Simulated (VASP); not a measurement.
# TaN (Fm-3m): a series in a change of volume

How do stress and energy of TaN follow a change of volume?

Program: VASP 6.6.1. Level of theory: PBEsol; plane waves and PAW (Ta_pv, N); cell typed or built by script, in the first sound run; inputs show where later runs differ. Results are calculated unless marked as measured.

## Step 1: Set-up

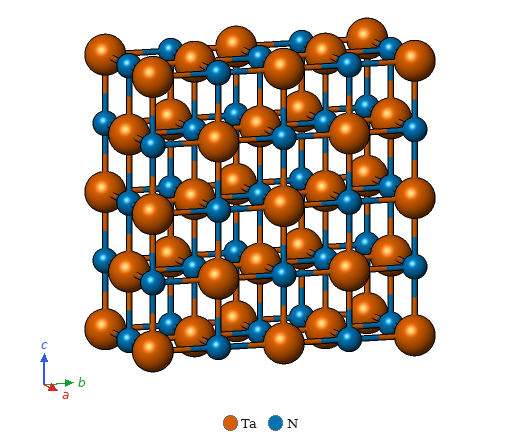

The starting structure, seen slightly off an axis (tantalum orange, nitrogen blue). 1×2×2 cells are drawn. This picture shows the conventional cell, with its axes. Some periodic images of atoms are drawn too.

## Step 2: Relax the crystal, PBEsol

The series starts from the cell that this level prefers, so that zero strain is near zero stress.

Level: PBEsol; plane waves and PAW (Ta_pv, N); cell typed or built by script.

Contents of INCAR:

```
SYSTEM = TaN
PREC = Accurate
ENCUT = 600
EDIFF = 1E-07
NELM = 120
ISMEAR = 1
SIGMA = 0.15
LREAL = .FALSE.
ALGO = Normal
GGA = PS
NBANDS = 14
LASPH = .TRUE.
LORBIT = 11
LWAVE = .FALSE.
LCHARG = .FALSE.
KPAR = 8
IBRION = 2
NSW = 40
ISIF = 3
EDIFFG = -0.005
POTIM = 0.4
```

Contents of POSCAR:

```
TaN
1.0
    0.0000000000      2.1950000000      2.1950000000
    2.1950000000      0.0000000000      2.1950000000
    2.1950000000      2.1950000000      0.0000000000
Ta N
1 1
Direct
    0.0000000000      0.0000000000      0.0000000000
    0.5000000000      0.5000000000      0.5000000000
```

Contents of KPOINTS:

```
Automatic mesh
0
Gamma
20 20 20
0 0 0
```

PAW data sets: Ta_pv and N (PBE family, release 64).

Run with:

```sh
> mpirun -np 8 vasp_std
```

Log:

```text
[banner, memory and clock lines left out]
running    8 mpi-ranks, on    1 nodes
[...]
|                                                                             |
|           W    W    AA    RRRRR   N    N  II  N    N   GGGG   !!!           |
|           W    W   A  A   R    R  NN   N  II  NN   N  G    G  !!!           |
|           W    W  A    A  R    R  N N  N  II  N N  N  G       !!!           |
|           W WW W  AAAAAA  RRRRR   N  N N  II  N  N N  G  GGG   !            |
|           WW  WW  A    A  R   R   N   NN  II  N   NN  G    G                |
|           W    W  A    A  R    R  N    N  II  N    N   GGGG   !!!           |
|                                                                             |
|     For optimal performance we recommend to set                             |
|       NCORE = 2 up to number-of-cores-per-socket                            |
|     NCORE specifies how many cores store one orbital (NPAR=cpu/NCORE).      |
|     This setting can greatly improve the performance of VASP for DFT.       |
[...]
DAV:   7    -0.232131383601E+02    0.22628E-06   -0.36585E-08  6616   0.212E-03    0.264E-04
DAV:   8    -0.232131383792E+02   -0.19100E-07   -0.22878E-09  4382   0.608E-04
   2 F= -.23213138E+02 E0= -.23213280E+02  d E =0.254945E-02
 trial-energy change:    0.002549  1 .order    0.002638   -0.007090    0.012366
 step:   0.3708(harm=  0.3644)  dis= 0.00000  next Energy=   -23.217007 (dE=-0.132E-02)
[...]
N       E                     dE             d eps       ncg     rms          rms(c)
DAV:   1    -0.232281091147E+02   -0.14971E-01   -0.36160E-01  7576   0.709E+00    0.122E+00
DAV:   2    -0.232193375342E+02    0.87716E-02   -0.10354E-02  8626   0.107E+00    0.497E-01
DAV:   3    -0.232170017318E+02    0.23358E-02   -0.62927E-03  8794   0.836E-01    0.858E-02
DAV:   4    -0.232170115007E+02   -0.97690E-05   -0.55372E-05  8310   0.831E-02    0.462E-02
DAV:   5    -0.232170145292E+02   -0.30284E-05   -0.14285E-05  9934   0.389E-02    0.889E-03
DAV:   6    -0.232170143009E+02    0.22828E-06   -0.65631E-07  8756   0.822E-03    0.279E-03
DAV:   7    -0.232170143871E+02   -0.86183E-07   -0.16790E-08  5906   0.136E-03
   3 F= -.23217014E+02 E0= -.23217156E+02  d E =-.132656E-02
[...]
reached required accuracy - stopping structural energy minimisation
```

The job ended after 18 s (8 MPI ranks of Intel Xeon 6975P-C (Granite Rapids), shared host; peak memory 2 GiB; 2.4 min of CPU time).

The logs omit lines about the potential files and the build; timing stands in the text.

From OUTCAR (step 2):

```text
  Total       -0.0004285     -0.0004285     -0.0004285     -0.0000000      0.0000000      0.0000000
  in kB       -0.0327002     -0.0327002     -0.0327002     -0.0000000      0.0000000      0.0000000
  external PRESSURE =      -0.0327002 kB  Pullay stress =       0.0000000 kB

 POSITION                                       TOTAL-FORCE (eV/Angst)
 -----------------------------------------------------------------------------------
      0.00000      0.00000      0.00000         0.000000      0.000000      0.000000
      2.18950      2.18950      2.18950        -0.000000     -0.000000     -0.000000
 -----------------------------------------------------------------------------------
    total drift:                                0.000000      0.000000      0.000000

  FREE ENERGIE OF THE ION-ELECTRON SYSTEM (eV)
  ---------------------------------------------------
  free  energy   TOTEN  =       -23.2170143871 eV

  energy  without entropy=      -23.2174388042  energy(sigma->0) =      -23.21715586

 reached required accuracy - stopping structural energy minimisation

[... 3 further parts left out ...]
[key lines of the parts left out:]
E-fermi :   9.5104
```

Numbers from this step:

| Item | Value |
| --- | --- |
| energy(sigma→0) of the program | -23.2172 eV |
| stress, compression positive | xx, yy, zz 0.00, 0.00, 0.00 GPa |
| volume | 20.993 Å³ |
| ionic steps | 3 |

## Step 3: Relax at fixed volume, PBEsol

One member in full: the volume is scaled by 1.06, and the cell is held.

Level: PBEsol; plane waves and PAW (Ta_pv, N); cell typed or built by script.

INCAR: that of step 2 with these lines changed.

```diff
@@ -15,7 +15,8 @@
 LCHARG = .FALSE.
-KPAR = 8
+KPAR = 2
 IBRION = 2
 NSW = 40
-ISIF = 3
-EDIFFG = -0.005
+ISIF = 2
+EDIFFG = -0.004
 POTIM = 0.4
+MAXMIX = 40
```

Contents of POSCAR:

```
TaN
1.0
    0.0000000000      2.2324462170      2.2324462170
    2.2324462170      0.0000000000      2.2324462170
    2.2324462170      2.2324462170      0.0000000000
Ta N
1 1
Direct
    0.0000000000      0.0000000000      0.0000000000
    0.5000000000      0.5000000000      0.5000000000
```

KPOINTS is that of step 2.

Run with:

```sh
> mpirun -np 2 vasp_std
```

Log:

```text
[banner, memory and clock lines left out]
running    2 mpi-ranks, on    1 nodes
[...]
[... a notice as in an earlier step ...]

 LDA part: xc-table for (Slater+PW92), standard interpolation
 POSCAR, INCAR and KPOINTS ok, starting setup
[...]
entering main loop
       N       E                     dE             d eps       ncg     rms          rms(c)
DAV:   1     0.103265195877E+03    0.10327E+03   -0.94837E+03  7168   0.131E+03
DAV:   2    -0.221347083621E+02   -0.12540E+03   -0.11896E+03  8806   0.340E+02
DAV:   3    -0.259142741901E+02   -0.37796E+01   -0.37150E+01  8498   0.577E+01
DAV:   4    -0.259387509247E+02   -0.24477E-01   -0.24402E-01  8110   0.474E+00
[...]
DAV:  11    -0.231426903296E+02    0.34549E-04   -0.64838E-05  8152   0.768E-02    0.154E-02
DAV:  12    -0.231426904711E+02   -0.14150E-06   -0.28815E-06  9388   0.169E-02    0.216E-03
DAV:  13    -0.231426903826E+02    0.88496E-07   -0.56278E-08  4900   0.251E-03
   1 F= -.23142690E+02 E0= -.23142825E+02  d E =-.231427E+02
[...]
reached required accuracy - stopping structural energy minimisation
```

The job ended after 23 s (2 MPI ranks; peak memory 0.45 GiB; 44 s of CPU time).

From OUTCAR (step 3):

```text
  Total       -2.5489214     -2.5489214     -2.5489214     -0.0000000      0.0000000      0.0000000
  in kB     -183.5244826   -183.5244826   -183.5244826     -0.0000000      0.0000000      0.0000000
  external PRESSURE =    -183.5244826 kB  Pullay stress =       0.0000000 kB

 POSITION                                       TOTAL-FORCE (eV/Angst)
 -----------------------------------------------------------------------------------
      0.00000      0.00000      0.00000        -0.000000      0.000000     -0.000000
      2.23245      2.23245      2.23245         0.000000     -0.000000      0.000000
 -----------------------------------------------------------------------------------
    total drift:                                0.000000      0.000000      0.000000

  FREE ENERGIE OF THE ION-ELECTRON SYSTEM (eV)
  ---------------------------------------------------
  free  energy   TOTEN  =       -23.1426903826 eV

  energy  without entropy=      -23.1430953851  energy(sigma->0) =      -23.14282538

[... 2 parts as in an earlier step ...]

[... 2 further parts left out ...]
[key lines of the parts left out:]
E-fermi :   8.8533
```

Numbers from this step:

```
energy(sigma→0) of the program : -23.1428 eV
stress, compression positive   : xx, yy, zz -18.35, -18.35, -18.35 GPa
ionic steps                    : 1
```

## Step 4: All members

The other members went through these steps as far as the tables show, with the same cutoff and, step by step, the same mesh; 8 runs are not shown. The session took 0.15 core hours (wall time by ranks) on a shared machine.

| volume over the relaxed volume | volume (Å³/atom) | pressure (GPa) | energy above the unstrained row (meV/atom) |
| --- | --- | --- | --- |
| 0.940 | 9.867 | 25.459 | 48.356 |
| 0.960 | 10.076 | 16.033 | 20.938 |
| 0.980 | 10.286 | 7.581 | 5.219 |
| 0.990 | 10.391 | 3.688 | 1.367 |
| 1 | 10.496 | 0.002 | 0.000 |
| 1.010 | 10.601 | -3.489 | 0.983 |
| 1.020 | 10.706 | ? | ? |
| 1.040 | 10.916 | -12.888 | 16.830 |
| 1.060 | 11.126 | -18.352 | 37.036 |

## Step 5: A fit to the known rows

A least-squares cubic through the 8 rows shown, with u the logarithm of the volume ratio: pressure = − 859.1 u³ + 799.6 u² − 358.7 u + 0.001333 (GPa), r.m.s. residual 4.8e-4 GPa.

For the withheld row, u = 0.01980, the fit gives -6.794 GPa.

## Step 6: The withheld row

The calculation gives -6.795 GPa, so the prediction is 0.001 GPa too high.

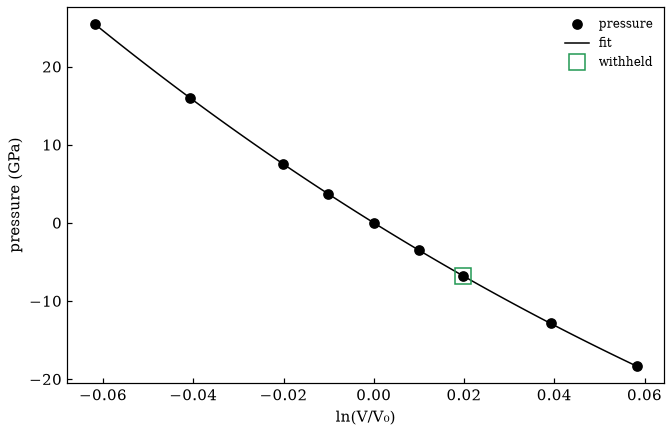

The rows, the fit and the withheld row.

A cubic of the pressure in ln(V/V₀) through all rows has the slope −B at V₀: B = 359 GPa, and its curvature gives B′ = 4.5.

## Step 7: Outcome

| Property | Result |
| --- | --- |
| error of the predicted pressure | 0.001 GPa |
| bulk modulus | 359 GPa |

In words: The slope of the energy gives 0.26 GPa at the relaxed volume where the pressure column has 0.00 GPa, a mark of the finite basis or of the smearing. These are static values: temperature and zero-point motion are left out. In a metal the slopes also depend on mesh and smearing, which were held through the series.

[Lines on the potential files, build, host, timing and source positions are cut from VASP's logs without a mark.]

[Logs are printed without paths, hosts, clocks, repeated set-up lines and the standing remarks that a program may print on its own settings, such as how far it seeks lower states.]

[Hosts, paths, dates, database ids (printed as entryN), source tags and the programs' standing remarks are cut or masked in the printed files.]

[In band tables of VASP the shares of atoms and orbitals are scaled to a sum of 1 inside the atoms' spheres.]
